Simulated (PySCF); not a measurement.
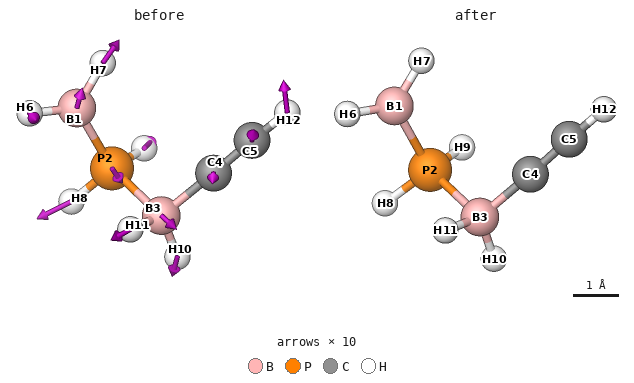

The structure of C₂H₇B₂P before (left) and after (right) a relaxation, at one scale. The purple arrows give the displacements, 10 times their true length.

Style: ball-and-stick. Shown at a tilt.

The start comes from GFN2-xTB. Its atoms were then displaced at random by about 0.01 Å.

These are results of PBE0-D3(BJ)/def2-SVP geometry optimisation, gas phase (PySCF 2.14.0, density-fitted response routines), not measurements. 

Question: What changed between the two?

Answer: The largest move after the best rigid fit is that of H8, 0.091 Å. Largest moves by element: H 0.091 Å, P 0.056 Å, B 0.053 Å, C 0.048 Å. Some distances before and after: B1–P2 1.805 → 1.899 Å, P2–H8 1.364 → 1.415 Å, C4–C5 1.178 → 1.219 Å, P2–B3 1.961 → 2.001 Å. Bond angles that change, for instance: P2–B3–H10 105.3° → 101.3°, H6–B1–H7 118.4° → 122.4°, C4–B3–H10 112.5° → 116.2°. Over 6 geometry steps the energy falls by 31.0 kJ/mol. The run took 26 s on 1 thread of Arm Neoverse V1, on a shared host.
